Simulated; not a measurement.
Geometry relaxation, with input and output: SiN3H9O (part 3 of 3)

Continued. System: SiN3H9O. Method: RKS PBE0/6-31G*. It belongs to a series of runs on one base structure; here: end point B relaxed.

Geometry of the input (Å):
```
Si 0.2205  -0.5137  -0.3600
H  -0.3128  0.4540  2.0769
N  1.7590  -0.0980  -0.9976
H  2.5355  -0.7349  -0.9015
H  1.8357  0.4840  -1.8180
N  -0.5953  0.9956  -0.2472
H  -1.5748  1.0279  -0.0018
H  -0.0956  1.8002  0.1043
N  -0.9648  -1.4848  -1.1743
H  -0.7394  -2.4513  -1.3706
H  -1.4451  -1.0695  -1.9625
O  0.6692  -1.4738  0.9347
H  -0.0749  -1.9929  1.2634
H  0.0039  -0.0292  2.4872
```

Trajectory as extended XYZ, continued:
```
14
Properties=species:S:1:pos:R:3:forces:R:3 step=23 energy=-14532.71751
Si    0.1832   -0.4879   -0.5600   -0.0090   0.0034   0.0404
H    -0.1508    0.2981    3.7209    0.0298  -0.0224  -0.0546
N     1.7696   -0.1325   -1.1120    0.0261  -0.0084  -0.0155
H     2.5334   -0.7483   -0.8701   -0.0414   0.0311  -0.0128
H     1.9162    0.3336   -1.9958   -0.0036  -0.0202   0.0364
N    -0.6495    1.0151   -0.6095    0.0049  -0.0190   0.0132
H    -1.6419    1.0480   -0.4191    0.0297  -0.0098  -0.0070
H    -0.1772    1.8365   -0.2574   -0.0032  -0.0167  -0.0062
N    -0.9200   -1.5529   -1.3704   -0.0055  -0.0161  -0.0324
H    -0.6680   -2.5290   -1.4649   -0.0098   0.0390   0.0013
H    -1.3499   -1.2186   -2.2245    0.0231  -0.0176   0.0411
O     0.5111   -1.2537    0.8886   -0.0134   0.0304  -0.0495
H    -0.2583   -1.7262    1.2279    0.0008   0.0055  -0.0094
H     0.1234    0.0313    3.0792   -0.0286   0.0208   0.0549
14
Properties=species:S:1:pos:R:3:forces:R:3 step=24 energy=-14532.71778
Si    0.1766   -0.4821   -0.5641   -0.0066   0.0040   0.0474
H    -0.1052    0.2700    3.7577    0.0283  -0.0290  -0.0711
N     1.7675   -0.1294   -1.1050    0.0246  -0.0106  -0.0150
H     2.5296   -0.7425   -0.8513   -0.0399   0.0306  -0.0133
H     1.9212    0.3287   -1.9917   -0.0035  -0.0195   0.0360
N    -0.6568    1.0197   -0.6338    0.0027  -0.0161   0.0157
H    -1.6507    1.0534   -0.4517    0.0289  -0.0109  -0.0078
H    -0.1882    1.8444   -0.2843   -0.0022  -0.0190  -0.0074
N    -0.9185   -1.5552   -1.3748   -0.0014  -0.0168  -0.0289
H    -0.6641   -2.5318   -1.4588   -0.0105   0.0387   0.0010
H    -1.3412   -1.2289   -2.2355    0.0224  -0.0160   0.0408
O     0.4928   -1.2350    0.8943   -0.0197   0.0318  -0.0598
H    -0.2796   -1.7050    1.2304    0.0024   0.0037  -0.0095
H     0.1380    0.0071    3.1015   -0.0255   0.0290   0.0721
14
Properties=species:S:1:pos:R:3:forces:R:3 step=25 energy=-14532.71810
Si    0.1697   -0.4786   -0.5668   -0.0059   0.0070   0.0477
H    -0.0645    0.2523    3.7829    0.0224  -0.0231  -0.0618
N     1.7650   -0.1269   -1.0949    0.0172  -0.0103  -0.0129
H     2.5250   -0.7383   -0.8316   -0.0330   0.0255  -0.0114
H     1.9262    0.3264   -1.9826   -0.0026  -0.0159   0.0306
N    -0.6644    1.0221   -0.6517    0.0047  -0.0182   0.0142
H    -1.6596    1.0555   -0.4779    0.0235  -0.0100  -0.0073
H    -0.1995    1.8484   -0.3012   -0.0011  -0.0166  -0.0074
N    -0.9170   -1.5575   -1.3815    0.0022  -0.0132  -0.0239
H    -0.6600   -2.5338   -1.4585   -0.0095   0.0331   0.0006
H    -1.3323   -1.2363   -2.2475    0.0183  -0.0129   0.0348
O     0.4728   -1.2236    0.8984   -0.0191   0.0289  -0.0607
H    -0.3024   -1.6935    1.2279    0.0028   0.0029  -0.0059
H     0.1623   -0.0027    3.1181   -0.0197   0.0229   0.0632
14
Properties=species:S:1:pos:R:3:forces:R:3 step=26 energy=-14532.71874
Si    0.1470   -0.4679   -0.5759   -0.0029   0.0185   0.0419
H     0.0614    0.2101    3.8593    0.0181  -0.0230  -0.0540
N     1.7568   -0.1187   -1.0622   -0.0044  -0.0127  -0.0085
H     2.5096   -0.7250   -0.7688   -0.0278   0.0219  -0.0094
H     1.9420    0.3204   -1.9523   -0.0028  -0.0127   0.0268
N    -0.6891    1.0286   -0.7090    0.0103  -0.0346   0.0128
H    -1.6888    1.0605   -0.5625    0.0251  -0.0079  -0.0068
H    -0.2363    1.8602   -0.3554   -0.0016  -0.0087  -0.0063
N    -0.9120   -1.5644   -1.4042    0.0103  -0.0008  -0.0189
H    -0.6467   -2.5397   -1.4602   -0.0083   0.0216   0.0002
H    -1.3036   -1.2586   -2.2867    0.0161  -0.0089   0.0339
O     0.4079   -1.1883    0.9097   -0.0299   0.0166  -0.0647
H    -0.3764   -1.6581    1.2182    0.0143   0.0079  -0.0006
H     0.2493   -0.0457    3.1830   -0.0165   0.0229   0.0536
14
Properties=species:S:1:pos:R:3:forces:R:3 step=27 energy=-14532.71899
Si    0.1368   -0.4638   -0.5777    0.0008   0.0184   0.0341
H     0.1250    0.1865    3.8854    0.0124  -0.0176  -0.0503
N     1.7525   -0.1151   -1.0449   -0.0117  -0.0139  -0.0052
H     2.5021   -0.7189   -0.7384   -0.0268   0.0211  -0.0088
H     1.9487    0.3187   -1.9352   -0.0036  -0.0119   0.0262
N    -0.6997    1.0307   -0.7315    0.0123  -0.0429   0.0139
H    -1.7014    1.0616   -0.5982    0.0264  -0.0055  -0.0059
H    -0.2526    1.8645   -0.3763   -0.0030  -0.0039  -0.0054
N    -0.9094   -1.5672   -1.4135    0.0116   0.0041  -0.0173
H    -0.6407   -2.5420   -1.4612   -0.0076   0.0175   0.0007
H    -1.2901   -1.2670   -2.3025    0.0157  -0.0078   0.0341
O     0.3785   -1.1751    0.9156   -0.0322   0.0176  -0.0691
H    -0.4098   -1.6443    1.2151    0.0167   0.0080   0.0023
H     0.2813   -0.0552    3.1962   -0.0107   0.0168   0.0507
14
Properties=species:S:1:pos:R:3:forces:R:3 step=28 energy=-14532.71922
Si    0.1290   -0.4605   -0.5791    0.0049   0.0128   0.0320
H     0.1694    0.1703    3.9018    0.0105  -0.0169  -0.0487
N     1.7488   -0.1121   -1.0320   -0.0179  -0.0119  -0.0013
H     2.4961   -0.7131   -0.7150   -0.0202   0.0153  -0.0059
H     1.9533    0.3175   -1.9222   -0.0024  -0.0079   0.0189
N    -0.7074    1.0321   -0.7487    0.0148  -0.0423   0.0132
H    -1.7103    1.0626   -0.6260    0.0200  -0.0032  -0.0043
H    -0.2645    1.8681   -0.3935   -0.0034  -0.0009  -0.0043
N    -0.9075   -1.5691   -1.4198    0.0124   0.0064  -0.0096
H    -0.6371   -2.5436   -1.4607   -0.0059   0.0114   0.0011
H    -1.2798   -1.2733   -2.3136    0.0109  -0.0047   0.0246
O     0.3568   -1.1647    0.9197   -0.0294   0.0188  -0.0681
H    -0.4340   -1.6326    1.2141    0.0146   0.0068   0.0032
H     0.3083   -0.0681    3.2078   -0.0090   0.0162   0.0493
14
Properties=species:S:1:pos:R:3:forces:R:3 step=29 energy=-14532.71966
Si    0.1125   -0.4538   -0.5825    0.0122  -0.0039   0.0293
H     0.2610    0.1351    3.9368    0.0095  -0.0174  -0.0532
N     1.7404   -0.1060   -1.0045   -0.0214  -0.0061   0.0017
H     2.4826   -0.7001   -0.6647   -0.0102   0.0057  -0.0012
H     1.9630    0.3157   -1.8938    0.0002  -0.0018   0.0067
N    -0.7230    1.0342   -0.7847    0.0106  -0.0273   0.0113
H    -1.7282    1.0639   -0.6852    0.0120  -0.0002  -0.0023
H    -0.2891    1.8754   -0.4308   -0.0039   0.0018  -0.0028
N    -0.9035   -1.5728   -1.4337    0.0102   0.0090   0.0015
H    -0.6313   -2.5470   -1.4592   -0.0026   0.0013   0.0012
H    -1.2581   -1.2863   -2.3373    0.0034  -0.0014   0.0075
O     0.3114   -1.1438    0.9265   -0.0199   0.0197  -0.0563
H    -0.4848   -1.6074    1.2125    0.0086   0.0043   0.0033
H     0.3683   -0.0935    3.2337   -0.0088   0.0164   0.0533
14
Properties=species:S:1:pos:R:3:forces:R:3 step=30 energy=-14532.71989
Si    0.0965   -0.4464   -0.5856    0.0136  -0.0095   0.0201
H     0.3560    0.0962    3.9672    0.0070  -0.0277  -0.0844
N     1.7318   -0.0993   -0.9776   -0.0146  -0.0017  -0.0040
H     2.4690   -0.6855   -0.6141   -0.0123   0.0056  -0.0022
H     1.9726    0.3139   -1.8663   -0.0009  -0.0040   0.0098
N    -0.7379    1.0367   -0.8207    0.0082  -0.0133   0.0093
H    -1.7451    1.0658   -0.7449    0.0078  -0.0017  -0.0014
H    -0.3134    1.8838   -0.4700   -0.0025   0.0012  -0.0019
N    -0.8993   -1.5765   -1.4454    0.0064   0.0042  -0.0037
H    -0.6264   -2.5509   -1.4533   -0.0035   0.0070   0.0001
H    -1.2359   -1.3009   -2.3592    0.0061  -0.0048   0.0132
O     0.2672   -1.1197    0.9337   -0.0154   0.0139  -0.0388
H    -0.5342   -1.5779    1.2134    0.0059   0.0034  -0.0003
H     0.4202   -0.1257    3.2558   -0.0058   0.0274   0.0841
14
Properties=species:S:1:pos:R:3:forces:R:3 step=31 energy=-14532.72001
Si    0.0924   -0.4446   -0.5863    0.0082  -0.0049   0.0164
H     0.3785    0.0820    3.9733    0.0055  -0.0191  -0.0663
N     1.7294   -0.0976   -0.9702   -0.0314   0.0025   0.0045
H     2.4647   -0.6817   -0.6007    0.0042  -0.0076   0.0064
H     1.9750    0.3130   -1.8582    0.0035   0.0052  -0.0087
N    -0.7417    1.0373   -0.8294    0.0144  -0.0103   0.0072
H    -1.7492    1.0664   -0.7599   -0.0006  -0.0032  -0.0010
H    -0.3197    1.8859   -0.4791   -0.0006   0.0009  -0.0019
N    -0.8981   -1.5775   -1.4484    0.0122   0.0106   0.0227
H    -0.6252   -2.5515   -1.4512    0.0014  -0.0103   0.0007
H    -1.2291   -1.3054   -2.3645   -0.0051   0.0048  -0.0152
O     0.2551   -1.1133    0.9356   -0.0137   0.0090  -0.0309
H    -0.5478   -1.5703    1.2132    0.0070   0.0043  -0.0004
H     0.4369   -0.1290    3.2587   -0.0050   0.0182   0.0664
14
Properties=species:S:1:pos:R:3:forces:R:3 step=32 energy=-14532.72019
Si    0.0856   -0.4406   -0.5874   -0.0024   0.0011   0.0071
H     0.4164    0.0609    3.9822    0.0021  -0.0062  -0.0207
N     1.7250   -0.0941   -0.9587   -0.0074   0.0021   0.0010
H     2.4576   -0.6748   -0.5782    0.0006  -0.0028   0.0023
H     1.9786    0.3119   -1.8466    0.0028   0.0028  -0.0045
N    -0.7476    1.0387   -0.8452    0.0001   0.0040   0.0037
H    -1.7558    1.0677   -0.7862    0.0052  -0.0048  -0.0016
H    -0.3298    1.8901   -0.4966    0.0005  -0.0018  -0.0025
N    -0.8957   -1.5792   -1.4519    0.0054   0.0025   0.0135
H    -0.6230   -2.5533   -1.4447    0.0003  -0.0066  -0.0005
H    -1.2180   -1.3138   -2.3732   -0.0029   0.0030  -0.0094
O     0.2353   -1.1001    0.9389   -0.0081  -0.0028  -0.0093
H    -0.5700   -1.5543    1.2139    0.0058   0.0037  -0.0005
H     0.4627   -0.1456    3.2667   -0.0018   0.0058   0.0213
14
Properties=species:S:1:pos:R:3:forces:R:3 step=33 energy=-14532.72026
Si    0.0762   -0.4355   -0.5895   -0.0012   0.0049  -0.0023
H     0.4689    0.0328    4.0005    0.0012  -0.0024  -0.0064
N     1.7195   -0.0892   -0.9439    0.0005   0.0001  -0.0009
H     2.4484   -0.6655   -0.5493   -0.0068   0.0036  -0.0033
H     1.9840    0.3110   -1.8316   -0.0014  -0.0030   0.0060
N    -0.7558    1.0409   -0.8672   -0.0002   0.0013   0.0005
H    -1.7648    1.0692   -0.8226    0.0039  -0.0053  -0.0008
H    -0.3435    1.8960   -0.5214    0.0024  -0.0015  -0.0011
N    -0.8930   -1.5817   -1.4574    0.0002  -0.0025  -0.0040
H    -0.6204   -2.5560   -1.4378   -0.0024   0.0065  -0.0015
H    -1.2039   -1.3246   -2.3856    0.0043  -0.0026   0.0098
O     0.2088   -1.0840    0.9426   -0.0005  -0.0026  -0.0006
H    -0.5996   -1.5344    1.2141    0.0015   0.0019  -0.0013
H     0.4965   -0.1655    3.2822   -0.0014   0.0018   0.0061
14
Properties=species:S:1:pos:R:3:forces:R:3 step=34 energy=-14532.72029
Si    0.0700   -0.4311   -0.5907   -0.0032  -0.0009   0.0005
H     0.5079    0.0098    4.0107   -0.0007  -0.0032  -0.0078
N     1.7153   -0.0852   -0.9338    0.0090   0.0007   0.0001
H     2.4414   -0.6581   -0.5294   -0.0040   0.0027  -0.0028
H     1.9870    0.3101   -1.8215   -0.0015  -0.0022   0.0038
N    -0.7610    1.0425   -0.8834   -0.0052   0.0085  -0.0018
H    -1.7703    1.0700   -0.8484    0.0026  -0.0037  -0.0003
H    -0.3524    1.9005   -0.5404    0.0019  -0.0016  -0.0006
N    -0.8908   -1.5833   -1.4595   -0.0029  -0.0058  -0.0050
H    -0.6183   -2.5573   -1.4305   -0.0018   0.0048  -0.0011
H    -1.1936   -1.3329   -2.3920    0.0032  -0.0012   0.0077
O     0.1912   -1.0708    0.9460    0.0028  -0.0012   0.0023
H    -0.6194   -1.5182    1.2156   -0.0014   0.0000  -0.0022
H     0.5142   -0.1824    3.2902    0.0011   0.0030   0.0073
```

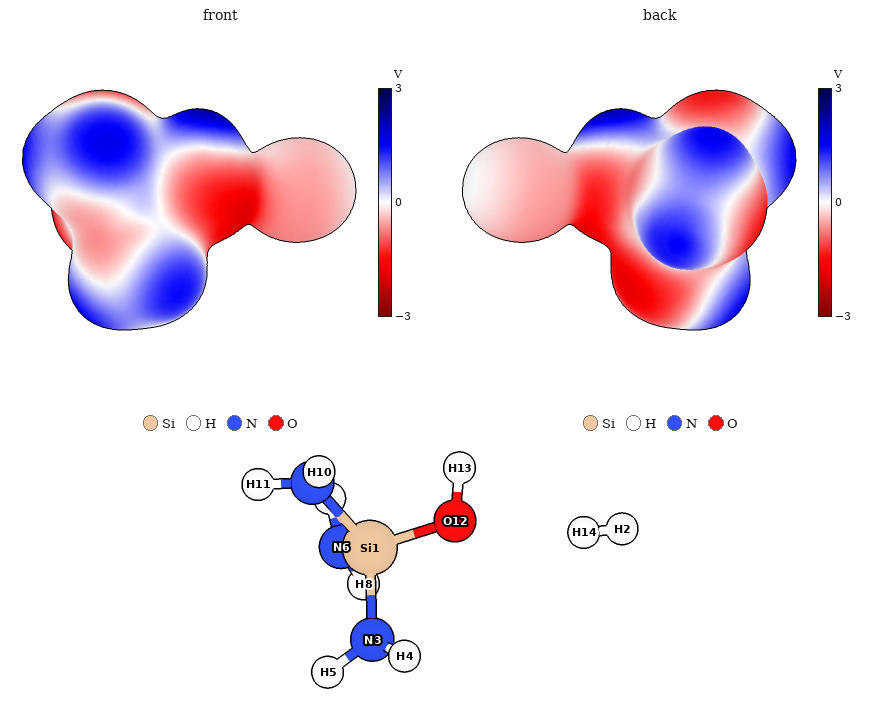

**Figure 1.** The molecular electrostatic potential painted on the density surface at 0.002 e/bohr³, seen face on and from behind; the colour scale runs from red (negative) to blue (positive). The bare structure is drawn below in the same view. A positive charge is drawn to the negative regions and a negative charge to the positive ones.

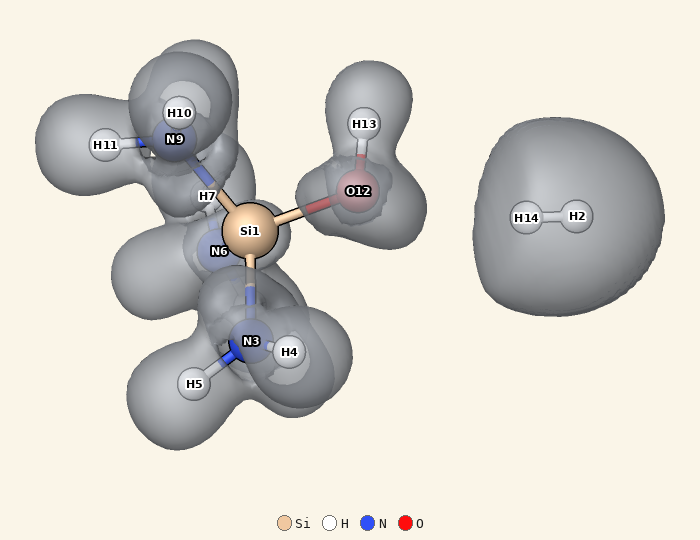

**Figure 2.** Isosurface of the ELF at 0.75 (grey), seen face on. Only the valence region is drawn (cores and ρ < 0.01 e/Å³ removed). Values along some short contacts: Si–O (1.67 Å): the ELF peaks at about 0.90 between the atoms (a shared but strongly polarised pair).

Results in brief:

- outcome: converged
- total energy: −14532.7203 eV
- mean-field energy: −14532.7203 eV
- largest force (length of the vector) at the end: 0.010 eV/Å
- hardware: 2 threads of AMD EPYC (Zen 5), 32 GiB of memory available, shared host
- wall time: 44 s (CPU time 82 s)
- peak memory: 0.24 GiB
